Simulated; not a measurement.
# Molecular dynamics, with input and output: AlH$_{3}$ClOF (part 1 of 4)

AlH$_{3}$ClOF, computed with RKS PBE0/def2-SVP.

It belongs to a series of runs on one base structure; here: dynamics from the highest image of the converged band.

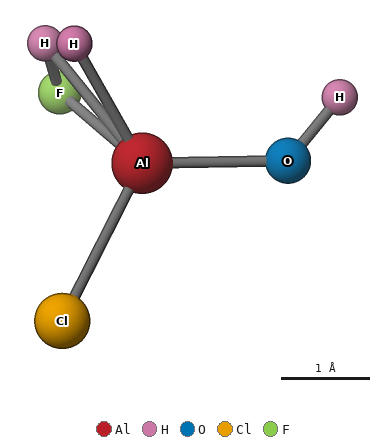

Fig. 1: The input geometry (ball-and-stick view, seen at a tilt). Sticks mark near contacts. Bond lengths as drawn: Al–Cl 2.09 Å, Al–F 1.93 Å, Al–H 1.68 to 1.86 Å, Al–O 1.69 Å, F–H 1.06 Å and H–O 0.96 Å.

**Input**
```yaml
crystal:
  periodic: [false, false, false]
  atoms:
    - { symbol: Al, position_ang: [-0.13358, 0.068968, -0.05963] }
    - { symbol: H, position_ang: [-0.169182, -0.155152, 1.609786] }
    - { symbol: O, position_ang: [1.252149, -0.363521, -0.918402] }
    - { symbol: H, position_ang: [2.168715, -0.396568, -0.647976] }
    - { symbol: Cl, position_ang: [-1.991684, -0.106579, -1.000497] }
    - { symbol: F, position_ang: [0.013491, 1.806047, 0.757493] }
    - { symbol: H, position_ang: [-0.070609, 1.070905, 1.511326] }
basis:
  gaussian: { orbitals: def2-SVP }
hamiltonian:
  xc: pbe0
md:
  timestep: 0.5
  n_steps: 200
  ensemble: nve
  temperature: 300.0
  initial_velocities: maxwell_boltzmann
  seed: 9464
```

Machine: 1 thread of Arm Neoverse V2, 24 GiB of memory available, shared host.

Command:
```bash
dft run input.yaml --threads 1 --pin off --max-ram 2048MiB --backend cpu --events-out ev --progress --plain --runs-dir out
```

**Log**
```
Engine: dft, aarch64-unknown-linux-gnu
Functional definition: PBE0
  parameter a = 0.25
  parameter kappa = 0.804
  parameter beta = 0.06672455060314922
  exchange = (1 - a)*pbe_x(kappa = kappa, mu = beta*pi^2/3) + a*exact_x
  correlation = pbe_c(beta = beta)
784 factors; integrals over basis functions are off by at most 3.6e-4 eV
mean field evaluation 1: about -23908.7691 eV, gradient 5.5e1 eV
mean field evaluation 2: about -23897.2443 eV, gradient 9.4e1 eV
mean field evaluation 4: about -23913.9302 eV, gradient 4.7e0 eV
mean field evaluation 8: about -23913.9766 eV, gradient 4.0e-2 eV
mean field -23913.97665031 eV, -878.8224324234 hartree, gradient 6.0e-5 eV, S^2 0.000000; 0 other end points of the search recorded, 0 dependent functions left out
the calculation of the forces begins
reference -23913.97667762 eV, -878.8224334271 hartree; 25, 25 occupied and 54, 54 virtual orbitals, 784 factors
md step     0: t =     0.00 fs  T =   300.0 K  F+E_penalty+E_count = -23913.97665031 eV  E_kin = 0.193890 eV  conserved = -23913.78276031 eV  (25 SCF iters)
these checks for a lower state are left out or cut short: starts, cluster_reference, orbital_swaps, neighbouring_geometries, increment
784 factors; integrals over basis functions are off by at most 3.6e-4 eV
mean field evaluation 16: about -23913.9560 eV, gradient 5.2e-3 eV
mean field -23913.96777015 eV, -878.8221060836 hartree, gradient 9.2e-6 eV, S^2 0.000000; 0 other end points of the search recorded, 0 dependent functions left out
the calculation of the forces begins
reference -23913.96779745 eV, -878.8221070866 hartree; 25, 25 occupied and 54, 54 virtual orbitals, 784 factors
md step     1: t =     0.50 fs  T =   286.8 K  F+E_penalty+E_count = -23913.96777015 eV  E_kin = 0.185388 eV  conserved = -23913.78238178 eV  (28 SCF iters)
[... from here on the SCF iterations and repeated set-up lines of each step are left out, up to the last step ...]
md step     2: t =     1.00 fs  T =   254.0 K  F+E_penalty+E_count = -23913.94590033 eV  E_kin = 0.164150 eV  conserved = -23913.78175069 eV  (29 SCF iters)
md step     3: t =     1.50 fs  T =   215.7 K  F+E_penalty+E_count = -23913.92055854 eV  E_kin = 0.139392 eV  conserved = -23913.78116681 eV  (28 SCF iters)
md step     4: t =     2.00 fs  T =   185.7 K  F+E_penalty+E_count = -23913.90082691 eV  E_kin = 0.120011 eV  conserved = -23913.78081594 eV  (28 SCF iters)
md step     5: t =     2.50 fs  T =   172.5 K  F+E_penalty+E_count = -23913.89224777 eV  E_kin = 0.111470 eV  conserved = -23913.78077812 eV  (30 SCF iters)
md step     6: t =     3.00 fs  T =   177.0 K  F+E_penalty+E_count = -23913.89542317 eV  E_kin = 0.114369 eV  conserved = -23913.78105426 eV  (29 SCF iters)
md step     7: t =     3.50 fs  T =   192.5 K  F+E_penalty+E_count = -23913.90600099 eV  E_kin = 0.124435 eV  conserved = -23913.78156573 eV  (29 SCF iters)
md step     8: t =     4.00 fs  T =   207.2 K  F+E_penalty+E_count = -23913.91605353 eV  E_kin = 0.133925 eV  conserved = -23913.78212812 eV  (28 SCF iters)
md step     9: t =     4.50 fs  T =   208.4 K  F+E_penalty+E_count = -23913.91715174 eV  E_kin = 0.134704 eV  conserved = -23913.78244758 eV  (28 SCF iters)
md step    10: t =     5.00 fs  T =   189.9 K  F+E_penalty+E_count = -23913.90496466 eV  E_kin = 0.122731 eV  conserved = -23913.78223386 eV  (29 SCF iters)
md step    11: t =     5.50 fs  T =   157.8 K  F+E_penalty+E_count = -23913.88343586 eV  E_kin = 0.101963 eV  conserved = -23913.78147250 eV  (29 SCF iters)
md step    12: t =     6.00 fs  T =   129.8 K  F+E_penalty+E_count = -23913.86453506 eV  E_kin = 0.083903 eV  conserved = -23913.78063221 eV  (29 SCF iters)
md step    13: t =     6.50 fs  T =   124.7 K  F+E_penalty+E_count = -23913.86098945 eV  E_kin = 0.080594 eV  conserved = -23913.78039590 eV  (29 SCF iters)
md step    14: t =     7.00 fs  T =   147.5 K  F+E_penalty+E_count = -23913.87632409 eV  E_kin = 0.095344 eV  conserved = -23913.78098052 eV  (29 SCF iters)
md step    15: t =     7.50 fs  T =   185.5 K  F+E_penalty+E_count = -23913.90176056 eV  E_kin = 0.119871 eV  conserved = -23913.78188964 eV  (29 SCF iters)
md step    16: t =     8.00 fs  T =   218.0 K  F+E_penalty+E_count = -23913.92335200 eV  E_kin = 0.140897 eV  conserved = -23913.78245458 eV  (29 SCF iters)
md step    17: t =     8.50 fs  T =   231.3 K  F+E_penalty+E_count = -23913.93191881 eV  E_kin = 0.149507 eV  conserved = -23913.78241134 eV  (26 SCF iters)
md step    18: t =     9.00 fs  T =   225.1 K  F+E_penalty+E_count = -23913.92742253 eV  E_kin = 0.145495 eV  conserved = -23913.78192792 eV  (29 SCF iters)
md step    19: t =     9.50 fs  T =   209.7 K  F+E_penalty+E_count = -23913.91684498 eV  E_kin = 0.135525 eV  conserved = -23913.78131989 eV  (30 SCF iters)
md step    20: t =    10.00 fs  T =   199.0 K  F+E_penalty+E_count = -23913.90945573 eV  E_kin = 0.128615 eV  conserved = -23913.78084079 eV  (30 SCF iters)
md step    21: t =    10.50 fs  T =   204.4 K  F+E_penalty+E_count = -23913.91273657 eV  E_kin = 0.132106 eV  conserved = -23913.78063092 eV  (29 SCF iters)
md step    22: t =    11.00 fs  T =   231.0 K  F+E_penalty+E_count = -23913.93000288 eV  E_kin = 0.149265 eV  conserved = -23913.78073778 eV  (30 SCF iters)
md step    23: t =    11.50 fs  T =   276.1 K  F+E_penalty+E_count = -23913.95955757 eV  E_kin = 0.178421 eV  conserved = -23913.78113696 eV  (30 SCF iters)
md step    24: t =    12.00 fs  T =   330.2 K  F+E_penalty+E_count = -23913.99513453 eV  E_kin = 0.213415 eV  conserved = -23913.78171946 eV  (30 SCF iters)
md step    25: t =    12.50 fs  T =   379.9 K  F+E_penalty+E_count = -23914.02778431 eV  E_kin = 0.245519 eV  conserved = -23913.78226491 eV  (29 SCF iters)
md step    26: t =    13.00 fs  T =   413.1 K  F+E_penalty+E_count = -23914.04947772 eV  E_kin = 0.267014 eV  conserved = -23913.78246366 eV  (29 SCF iters)
md step    27: t =    13.50 fs  T =   426.7 K  F+E_penalty+E_count = -23914.05785328 eV  E_kin = 0.275774 eV  conserved = -23913.78207902 eV  (29 SCF iters)
md step    28: t =    14.00 fs  T =   430.5 K  F+E_penalty+E_count = -23914.05946773 eV  E_kin = 0.278232 eV  conserved = -23913.78123598 eV  (30 SCF iters)
md step    29: t =    14.50 fs  T =   444.0 K  F+E_penalty+E_count = -23914.06744868 eV  E_kin = 0.286926 eV  conserved = -23913.78052264 eV  (29 SCF iters)
md step    30: t =    15.00 fs  T =   482.8 K  F+E_penalty+E_count = -23914.09260313 eV  E_kin = 0.312056 eV  conserved = -23913.78054691 eV  (29 SCF iters)
md step    31: t =    15.50 fs  T =   546.7 K  F+E_penalty+E_count = -23914.13461853 eV  E_kin = 0.353325 eV  conserved = -23913.78129380 eV  (29 SCF iters)
md step    32: t =    16.00 fs  T =   619.1 K  F+E_penalty+E_count = -23914.18227716 eV  E_kin = 0.400139 eV  conserved = -23913.78213821 eV  (29 SCF iters)
md step    33: t =    16.50 fs  T =   680.8 K  F+E_penalty+E_count = -23914.22250802 eV  E_kin = 0.440011 eV  conserved = -23913.78249706 eV  (29 SCF iters)
md step    34: t =    17.00 fs  T =   722.5 K  F+E_penalty+E_count = -23914.24921123 eV  E_kin = 0.466949 eV  conserved = -23913.78226218 eV  (29 SCF iters)
md step    35: t =    17.50 fs  T =   748.4 K  F+E_penalty+E_count = -23914.26535228 eV  E_kin = 0.483664 eV  conserved = -23913.78168793 eV  (25 SCF iters)
md step    36: t =    18.00 fs  T =   771.1 K  F+E_penalty+E_count = -23914.27943175 eV  E_kin = 0.498332 eV  conserved = -23913.78109933 eV  (29 SCF iters)
md step    37: t =    18.50 fs  T =   804.2 K  F+E_penalty+E_count = -23914.30050927 eV  E_kin = 0.519786 eV  conserved = -23913.78072375 eV  (29 SCF iters)
md step    38: t =    19.00 fs  T =   856.9 K  F+E_penalty+E_count = -23914.33450089 eV  E_kin = 0.553836 eV  conserved = -23913.78066481 eV  (29 SCF iters)
md step    39: t =    19.50 fs  T =   930.6 K  F+E_penalty+E_count = -23914.38238360 eV  E_kin = 0.601453 eV  conserved = -23913.78093056 eV  (29 SCF iters)
md step    40: t =    20.00 fs  T =  1019.0 K  F+E_penalty+E_count = -23914.44000963 eV  E_kin = 0.658556 eV  conserved = -23913.78145362 eV  (30 SCF iters)
md step    41: t =    20.50 fs  T =  1109.7 K  F+E_penalty+E_count = -23914.49926379 eV  E_kin = 0.717184 eV  conserved = -23913.78208014 eV  (30 SCF iters)
md step    42: t =    21.00 fs  T =  1188.5 K  F+E_penalty+E_count = -23914.55066591 eV  E_kin = 0.768113 eV  conserved = -23913.78255304 eV  (29 SCF iters)
md step    43: t =    21.50 fs  T =  1245.4 K  F+E_penalty+E_count = -23914.58749543 eV  E_kin = 0.804928 eV  conserved = -23913.78256789 eV  (29 SCF iters)
md step    44: t =    22.00 fs  T =  1281.7 K  F+E_penalty+E_count = -23914.61032612 eV  E_kin = 0.828338 eV  conserved = -23913.78198851 eV  (29 SCF iters)
md step    45: t =    22.50 fs  T =  1311.3 K  F+E_penalty+E_count = -23914.62863721 eV  E_kin = 0.847514 eV  conserved = -23913.78112355 eV  (29 SCF iters)
md step    46: t =    23.00 fs  T =  1354.0 K  F+E_penalty+E_count = -23914.65575959 eV  E_kin = 0.875096 eV  conserved = -23913.78066380 eV  (29 SCF iters)
md step    47: t =    23.50 fs  T =  1419.7 K  F+E_penalty+E_count = -23914.69863731 eV  E_kin = 0.917572 eV  conserved = -23913.78106495 eV  (29 SCF iters)
md step    48: t =    24.00 fs  T =  1499.7 K  F+E_penalty+E_count = -23914.75130838 eV  E_kin = 0.969280 eV  conserved = -23913.78202879 eV  (29 SCF iters)
md step    49: t =    24.50 fs  T =  1572.6 K  F+E_penalty+E_count = -23914.79920568 eV  E_kin = 1.016384 eV  conserved = -23913.78282162 eV  (29 SCF iters)
md step    50: t =    25.00 fs  T =  1619.9 K  F+E_penalty+E_count = -23914.82989891 eV  E_kin = 1.046913 eV  conserved = -23913.78298605 eV  (29 SCF iters)
md step    51: t =    25.50 fs  T =  1636.4 K  F+E_penalty+E_count = -23914.84022378 eV  E_kin = 1.057635 eV  conserved = -23913.78258859 eV  (29 SCF iters)
md step    52: t =    26.00 fs  T =  1630.5 K  F+E_penalty+E_count = -23914.83575728 eV  E_kin = 1.053784 eV  conserved = -23913.78197324 eV  (28 SCF iters)
md step    53: t =    26.50 fs  T =  1615.9 K  F+E_penalty+E_count = -23914.82580792 eV  E_kin = 1.044347 eV  conserved = -23913.78146070 eV  (25 SCF iters)
md step    54: t =    27.00 fs  T =  1604.8 K  F+E_penalty+E_count = -23914.81839508 eV  E_kin = 1.037173 eV  conserved = -23913.78122190 eV  (29 SCF iters)
md step    55: t =    27.50 fs  T =  1603.1 K  F+E_penalty+E_count = -23914.81737720 eV  E_kin = 1.036084 eV  conserved = -23913.78129309 eV  (28 SCF iters)
md step    56: t =    28.00 fs  T =  1609.3 K  F+E_penalty+E_count = -23914.82171674 eV  E_kin = 1.040084 eV  conserved = -23913.78163252 eV  (29 SCF iters)
md step    57: t =    28.50 fs  T =  1615.3 K  F+E_penalty+E_count = -23914.82613171 eV  E_kin = 1.043989 eV  conserved = -23913.78214250 eV  (29 SCF iters)
md step    58: t =    29.00 fs  T =  1609.4 K  F+E_penalty+E_count = -23914.82279497 eV  E_kin = 1.040153 eV  conserved = -23913.78264238 eV  (29 SCF iters)
md step    59: t =    29.50 fs  T =  1580.6 K  F+E_penalty+E_count = -23914.80436890 eV  E_kin = 1.021517 eV  conserved = -23913.78285177 eV  (29 SCF iters)
md step    60: t =    30.00 fs  T =  1525.4 K  F+E_penalty+E_count = -23914.76837917 eV  E_kin = 0.985878 eV  conserved = -23913.78250071 eV  (29 SCF iters)
md step    61: t =    30.50 fs  T =  1453.5 K  F+E_penalty+E_count = -23914.72102179 eV  E_kin = 0.939408 eV  conserved = -23913.78161381 eV  (30 SCF iters)
md step    62: t =    31.00 fs  T =  1385.7 K  F+E_penalty+E_count = -23914.67626016 eV  E_kin = 0.895546 eV  conserved = -23913.78071445 eV  (29 SCF iters)
md step    63: t =    31.50 fs  T =  1341.9 K  F+E_penalty+E_count = -23914.64776710 eV  E_kin = 0.867272 eV  conserved = -23913.78049507 eV  (29 SCF iters)
md step    64: t =    32.00 fs  T =  1327.2 K  F+E_penalty+E_count = -23914.63888498 eV  E_kin = 0.857789 eV  conserved = -23913.78109584 eV  (29 SCF iters)
md step    65: t =    32.50 fs  T =  1328.7 K  F+E_penalty+E_count = -23914.64066159 eV  E_kin = 0.858732 eV  conserved = -23913.78192930 eV  (28 SCF iters)
md step    66: t =    33.00 fs  T =  1327.5 K  F+E_penalty+E_count = -23914.64030741 eV  E_kin = 0.857981 eV  conserved = -23913.78232683 eV  (28 SCF iters)
md step    67: t =    33.50 fs  T =  1313.7 K  F+E_penalty+E_count = -23914.63115921 eV  E_kin = 0.849045 eV  conserved = -23913.78211404 eV  (28 SCF iters)
md step    68: t =    34.00 fs  T =  1290.8 K  F+E_penalty+E_count = -23914.61576737 eV  E_kin = 0.834218 eV  conserved = -23913.78154941 eV  (28 SCF iters)
md step    69: t =    34.50 fs  T =  1271.0 K  F+E_penalty+E_count = -23914.60239813 eV  E_kin = 0.821420 eV  conserved = -23913.78097794 eV  (28 SCF iters)
md step    70: t =    35.00 fs  T =  1267.5 K  F+E_penalty+E_count = -23914.59980972 eV  E_kin = 0.819189 eV  conserved = -23913.78062058 eV  (28 SCF iters)
md step    71: t =    35.50 fs  T =  1289.0 K  F+E_penalty+E_count = -23914.61362676 eV  E_kin = 0.833064 eV  conserved = -23913.78056228 eV  (25 SCF iters)
md step    72: t =    36.00 fs  T =  1336.8 K  F+E_penalty+E_count = -23914.64477380 eV  E_kin = 0.863958 eV  conserved = -23913.78081537 eV  (30 SCF iters)
md step    73: t =    36.50 fs  T =  1404.7 K  F+E_penalty+E_count = -23914.68921865 eV  E_kin = 0.907878 eV  conserved = -23913.78134073 eV  (29 SCF iters)
md step    74: t =    37.00 fs  T =  1480.2 K  F+E_penalty+E_count = -23914.73869890 eV  E_kin = 0.956684 eV  conserved = -23913.78201486 eV  (29 SCF iters)
md step    75: t =    37.50 fs  T =  1547.7 K  F+E_penalty+E_count = -23914.78287926 eV  E_kin = 1.000297 eV  conserved = -23913.78258184 eV  (29 SCF iters)
md step    76: t =    38.00 fs  T =  1594.9 K  F+E_penalty+E_count = -23914.81346805 eV  E_kin = 1.030769 eV  conserved = -23913.78269946 eV  (29 SCF iters)
md step    77: t =    38.50 fs  T =  1620.2 K  F+E_penalty+E_count = -23914.82931655 eV  E_kin = 1.047135 eV  conserved = -23913.78218125 eV  (29 SCF iters)
md step    78: t =    39.00 fs  T =  1636.1 K  F+E_penalty+E_count = -23914.83875987 eV  E_kin = 1.057436 eV  conserved = -23913.78132380 eV  (29 SCF iters)
md step    79: t =    39.50 fs  T =  1661.6 K  F+E_penalty+E_count = -23914.85475736 eV  E_kin = 1.073906 eV  conserved = -23913.78085154 eV  (29 SCF iters)
md step    80: t =    40.00 fs  T =  1706.6 K  F+E_penalty+E_count = -23914.88423224 eV  E_kin = 1.102996 eV  conserved = -23913.78123641 eV  (30 SCF iters)
md step    81: t =    40.50 fs  T =  1762.6 K  F+E_penalty+E_count = -23914.92134624 eV  E_kin = 1.139195 eV  conserved = -23913.78215157 eV  (30 SCF iters)
md step    82: t =    41.00 fs  T =  1809.2 K  F+E_penalty+E_count = -23914.95215899 eV  E_kin = 1.169303 eV  conserved = -23913.78285643 eV  (29 SCF iters)
md step    83: t =    41.50 fs  T =  1829.6 K  F+E_penalty+E_count = -23914.96543035 eV  E_kin = 1.182489 eV  conserved = -23913.78294181 eV  (29 SCF iters)
md step    84: t =    42.00 fs  T =  1820.5 K  F+E_penalty+E_count = -23914.95907764 eV  E_kin = 1.176564 eV  conserved = -23913.78251339 eV  (29 SCF iters)
md step    85: t =    42.50 fs  T =  1790.5 K  F+E_penalty+E_count = -23914.93910308 eV  E_kin = 1.157211 eV  conserved = -23913.78189228 eV  (29 SCF iters)
md step    86: t =    43.00 fs  T =  1753.9 K  F+E_penalty+E_count = -23914.91488813 eV  E_kin = 1.133539 eV  conserved = -23913.78134922 eV  (30 SCF iters)
md step    87: t =    43.50 fs  T =  1723.4 K  F+E_penalty+E_count = -23914.89487457 eV  E_kin = 1.113835 eV  conserved = -23913.78103991 eV  (30 SCF iters)
md step    88: t =    44.00 fs  T =  1706.4 K  F+E_penalty+E_count = -23914.88389518 eV  E_kin = 1.102855 eV  conserved = -23913.78103986 eV  (29 SCF iters)
md step    89: t =    44.50 fs  T =  1702.8 K  F+E_penalty+E_count = -23914.88187614 eV  E_kin = 1.100518 eV  conserved = -23913.78135800 eV  (25 SCF iters)
md step    90: t =    45.00 fs  T =  1704.8 K  F+E_penalty+E_count = -23914.88374475 eV  E_kin = 1.101836 eV  conserved = -23913.78190892 eV  (29 SCF iters)
md step    91: t =    45.50 fs  T =  1699.7 K  F+E_penalty+E_count = -23914.88095470 eV  E_kin = 1.098489 eV  conserved = -23913.78246589 eV  (29 SCF iters)
md step    92: t =    46.00 fs  T =  1674.9 K  F+E_penalty+E_count = -23914.86519038 eV  E_kin = 1.082510 eV  conserved = -23913.78268024 eV  (29 SCF iters)
md step    93: t =    46.50 fs  T =  1626.9 K  F+E_penalty+E_count = -23914.83370714 eV  E_kin = 1.051437 eV  conserved = -23913.78227024 eV  (29 SCF iters)
md step    94: t =    47.00 fs  T =  1565.7 K  F+E_penalty+E_count = -23914.79325065 eV  E_kin = 1.011893 eV  conserved = -23913.78135787 eV  (29 SCF iters)
md step    95: t =    47.50 fs  T =  1512.0 K  F+E_penalty+E_count = -23914.75777002 eV  E_kin = 0.977188 eV  conserved = -23913.78058226 eV  (29 SCF iters)
md step    96: t =    48.00 fs  T =  1482.7 K  F+E_penalty+E_count = -23914.73885800 eV  E_kin = 0.958270 eV  conserved = -23913.78058849 eV  (29 SCF iters)
md step    97: t =    48.50 fs  T =  1477.8 K  F+E_penalty+E_count = -23914.73646059 eV  E_kin = 0.955123 eV  conserved = -23913.78133711 eV  (29 SCF iters)
md step    98: t =    49.00 fs  T =  1481.1 K  F+E_penalty+E_count = -23914.73939605 eV  E_kin = 0.957224 eV  conserved = -23913.78217170 eV  (29 SCF iters)
md step    99: t =    49.50 fs  T =  1473.4 K  F+E_penalty+E_count = -23914.73478923 eV  E_kin = 0.952263 eV  conserved = -23913.78252608 eV  (29 SCF iters)
md step   100: t =    50.00 fs  T =  1445.7 K  F+E_penalty+E_count = -23914.71666634 eV  E_kin = 0.934351 eV  conserved = -23913.78231542 eV  (29 SCF iters)
md step   101: t =    50.50 fs  T =  1401.7 K  F+E_penalty+E_count = -23914.68772753 eV  E_kin = 0.905948 eV  conserved = -23913.78177904 eV  (28 SCF iters)
md step   102: t =    51.00 fs  T =  1353.6 K  F+E_penalty+E_count = -23914.65602290 eV  E_kin = 0.874819 eV  conserved = -23913.78120369 eV  (28 SCF iters)
md step   103: t =    51.50 fs  T =  1314.7 K  F+E_penalty+E_count = -23914.63050512 eV  E_kin = 0.849707 eV  conserved = -23913.78079787 eV  (28 SCF iters)
md step   104: t =    52.00 fs  T =  1294.9 K  F+E_penalty+E_count = -23914.61759499 eV  E_kin = 0.836915 eV  conserved = -23913.78068026 eV  (30 SCF iters)
md step   105: t =    52.50 fs  T =  1297.0 K  F+E_penalty+E_count = -23914.61915902 eV  E_kin = 0.838267 eV  conserved = -23913.78089224 eV  (28 SCF iters)
md step   106: t =    53.00 fs  T =  1315.8 K  F+E_penalty+E_count = -23914.63181879 eV  E_kin = 0.850428 eV  conserved = -23913.78139080 eV  (29 SCF iters)
md step   107: t =    53.50 fs  T =  1339.5 K  F+E_penalty+E_count = -23914.64772946 eV  E_kin = 0.865710 eV  conserved = -23913.78201995 eV  (26 SCF iters)
```

Run time: the PBE0/def2-SVP dynamics run behind this (7 atoms in its input) needed 7.4 min of wall time on one thread of Arm Neoverse V2. The machine was shared, so the time is rough. The program was a development build.
